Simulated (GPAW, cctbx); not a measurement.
## How far are the atoms of trigonal Se from free atoms?

Aim: compute the bonding part of the density of trigonal Se, find which reflections carry it, and see how it biases an ordinary refinement.

The start was typed in with rough parameters and relaxed. All numbers below are calculated.

## 1. Relax the structure

The density hangs on the geometry, so cell and atoms are relaxed first, with the symmetry held. The cutoff is set higher than for the density because stress converges slowly with plane waves.

Settings: GPAW 26.7.0, PBE, 570 eV, 5×5×4 k-points (along the axes of the calculation cell), Fermi–Dirac width 0.05 eV, BFGS to 0.03 eV/Å.

```text
cell
1.0
     4.450000000    0.000000000    0.000000000
    -2.225000000    3.853813047    0.000000000
     0.000000000    0.000000000    5.050000000
Se
3
Direct
0.220000000 0.000000000 0.333333333
0.000000000 0.220000000 0.666666667
0.780000000 0.780000000 0.000000000
```

```console
$ OMP_NUM_THREADS=1 mpirun -n 8 gpaw python run.py > gpaw.log
```

```text
BFGS:    0      -10.458904        0.218956
BFGS:    1      -10.461657        0.144702
BFGS:    2      -10.463946        0.013946
cell  4.4600 4.4600 5.0640  90.00 90.00 120.00
volume 87.235 A^3, largest force 0.002 eV/A, largest stress 0.08 GPa
```

After 2 steps the volume has changed by +0.7 % and the energy by -0.005 eV; the largest stress left is 0.08 GPa. It took 8.3 s on 8 cores of Arm Neoverse V2 (shared host), peak memory 1.3 GiB.

Relaxed structure: P3_121 (no. 152), a = 4.4600 Å, b = 4.4600 Å, c = 5.0640 Å, α = 90.00°, β = 90.00°, γ = 120.00°.

```
atom  mult.       x  y    z
 Se1      3  0.2221  0  1/3
```

## 2. Density and charge transfer

X-rays see the whole electron density, so the PAW density is rebuilt with its core regions. Subtracting spherical free atoms from the same code cancels the cores and leaves the deformation density Δρ, the part due to bonding.

Settings: PBE, 450 eV, 5×5×4 k-points (along the axes of the calculation cell), Fermi–Dirac width 0.05 eV; primitive cell of 3 atoms.

```console
$ OMP_NUM_THREADS=1 mpirun -n 8 gpaw python run.py > gpaw.log
```

```text
|iter:   1|       0s |  -10.525126 | -0.38 |       |
|iter:   2|       0s |  -10.523756 | -2.22 | -1.11 |
|iter:   3|       1s |  -10.452719 | -2.55 | -1.14 |
...
|iter:   6|       2s |  -10.449747c| -5.45 | -2.93 |
|iter:   7|       2s |  -10.449751c| -6.43 | -3.59 |
|iter:   8|       2s |  -10.449751c| -7.46c| -4.43c|
```

```text
grid (48, 48, 50)  electrons 102.000  moved by bonding 0.644 e
deformation density beyond 0.5 A of the nuclei: max 0.122, min -0.149 e/A^3
atom        x       y       z   Voronoi charge  moment
Se1    0.2221  0.0000  0.3333     -0.000       0.00
Se2    0.0000  0.2221  0.6667     -0.000       0.00
Se3    0.7779  0.7779  0.0000      0.001       0.00
mean inner potential of superposed free atoms 11.913 V
total magnetic moment 0.000 muB
```

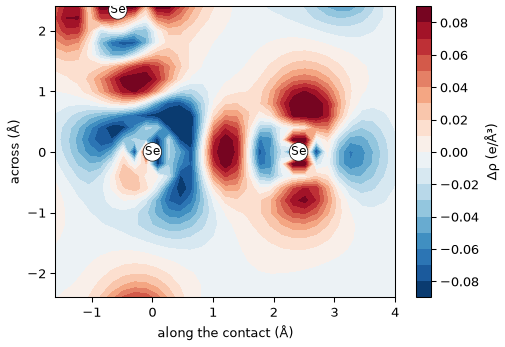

Deformation density in a plane through the shortest contact of the Se atom at the origin; red gains electrons, blue loses them.

Along the shortest contact from the Se atom at the map's origin, Se–Se at 2.41 Å, Δρ is +0.10 e/Å³ at the midpoint: a bond charge, the mark of covalency. Point values carry grid noise of about 0.01 e/Å³. The run needed 8 iterations, 4.9 s.

## 3. Structure factors

The Fourier components of Δρ, added to those of the free atoms, give the static X-ray structure factors; the Mott–Bethe relation turns them into the Fourier components V of the potential that fast electrons feel.

```text
static structure factors of the conventional cell: F in electrons, V (Mott-Bethe) in volts
   h  k  l      d  |F| table  |F| free   |F| DFT   change   |V| free  |V| DFT  change %
   1  0  0  3.8625    40.638    40.644    40.648    0.004     4.092    4.089     -0.1
   1  0  1  3.0711    72.344    72.391    72.468    0.077     6.771    6.733     -0.6
   1  0 -1  3.0711    25.152    25.168    25.112   -0.056     2.354    2.382      1.2
   1  1  0  2.2300    44.924    44.941    44.762   -0.179     3.622    3.669      1.3
   1  0  2  2.1176    22.454    22.457    22.676    0.219     1.758    1.706     -2.9
   1  0 -2  2.1176    64.586    64.594    64.694    0.100     5.056    5.033     -0.5
   1  1  1  2.0409    43.657    43.653    43.727    0.074     3.344    3.328     -0.5
   2  0  0  1.9312    21.680    21.670    21.780    0.110     1.605    1.583     -1.3
   2  0  1  1.8045    60.961    60.907    60.710   -0.197     4.321    4.355      0.8
   2  0 -1  1.8045    32.331    32.302    32.213   -0.089     2.292    2.307      0.7
   0  0  3  1.6880    70.264    70.171    70.184    0.013     4.765    4.763     -0.0
   1  1  2  1.6735    40.452    40.397    40.196   -0.200     2.727    2.757      1.1
   1  0  3  1.5467    30.439    30.385    30.143   -0.242     1.946    1.976      1.6
   1  0 -3  1.5467    30.439    30.385    30.302   -0.083     1.946    1.956      0.5
```

The largest X-ray change is -0.24 e on 103, 0.8 % of |F|. For electrons V goes as (Z − F)/g², so a change of F counts against Z − F, which is small at low angle and wherever the atoms' terms cancel: |V| of 102 moves by -2.9 % (1.76 to 1.71 V) against +1.0 % in |F|. The last three rows still change by up to 0.24 e; the table stops while the angles are still low. The tabulated Hartree–Fock atoms differ from the free DFT atoms by up to 0.09 e, so the choice of reference atom matters too.

## 4. The functional ladder

The same geometry is run with other functionals, to see whether the bonding signal is larger than the spread between approximations. Free atoms are LDA for LDA and PBE otherwise; meta-GGAs and hybrids keep PBE cores. Any other changed setting is in the row's label.

| run | ΔF 102 (e) | ΔF 112 (e) | ΔF 201 (e) | moved (e) | time |
| --- | --- | --- | --- | --- | --- |
| PBE | +0.219 | -0.200 | -0.197 | 0.644 | 4.9 s |
| LDA | +0.200 | -0.187 | -0.177 | 0.592 | 4.7 s |
| RPBE | +0.227 | -0.212 | -0.217 | 0.686 | 4.2 s |
| r2SCAN | +0.239 | -0.225 | -0.226 | 0.700 | 22 s |
| PBE 300 eV | +0.219 | -0.200 | -0.198 | 0.641 | 3.5 s |
| PBE 650 eV | +0.219 | -0.200 | -0.197 | 0.642 | 5.2 s |
| PBE 2×2×2 | +0.230 | -0.206 | -0.201 | 0.677 | 2.9 s |
| PBE 150 eV (unsound) | +0.219 | -0.204 | -0.208 | 0.673 | 2.9 s |

At the base's settings ΔF(102) spans +0.200 to +0.239 e, a spread of 18 % of the PBE value; over the three listed reflections the spread is at most 25 %, so sign and size hold across the functionals. The run marked unsound (cutoff far too low) misses ΔF(102) by 0.000 e. Times are from shared hosts.

## 5. Refining ordinary atoms against data with bonding

Routine crystallography fits spherical atoms. To see the bias, intensities are simulated from tabulated atoms plus the DFT change ΔF, so that bonding alone can misfit (5624 reflections of the full sphere, merged to the counts below, to 0.4 Å, 0.5 % proportional noise plus counting noise, assumed isotropic U as listed, Δρ smeared by the mean U) and refined with cctbx over different ranges.

```
                   range  data      R1  GooF  U Se1 (true 0.0096)  largest shift (Å)  Δρ max, min (e/Å³)
                all data   945  0.0051  0.98               0.0096             0.0000         0.17, -0.25
low resolution, d > 0.84    98  0.0027  1.30               0.0095             0.0000         0.10, -0.09
    high order, d < 0.75   802  0.0065  0.93               0.0096             0.0000         0.14, -0.22
```

With all data GooF is 0.98, diluted by the many high-angle data; the misfit shows at low resolution; the top residual peak, near noise level, lies 0.97 Å from Se and 1.54 Å from Se. No U is off by more than 3 s.u. at low resolution.

## 6. Answer

Bonding moves 0.64 e in the primitive cell of trigonal Se and changes the structure factors of the conventional cell in the table above by at most 0.24 e (103, 0.8 %), and among reflections above 2 % of the strongest by up to 1.0 % (102). The shortest bond, Se–Se, has Δρ = +0.10 e/Å³ at its midpoint, a covalent bond charge. At the base's settings ΔF(102) spans +0.200 to +0.239 e, a spread of 18 % of the PBE value; over the three listed reflections the spread is at most 25 %, so sign and size hold across the functionals. With all data GooF is 0.98, diluted by the many high-angle data. Limits: static density, frozen cores, no spin–orbit coupling.

[Outputs are excerpts: Python notices, other lines and further rows are left out; steps that failed or that the build refused (PBEsol, TPSS) are not shown.]

[Logs are printed without paths, hosts, clocks, repeated set-up lines and the standing remarks that a program may print on its own settings, such as how far it seeks lower states.]
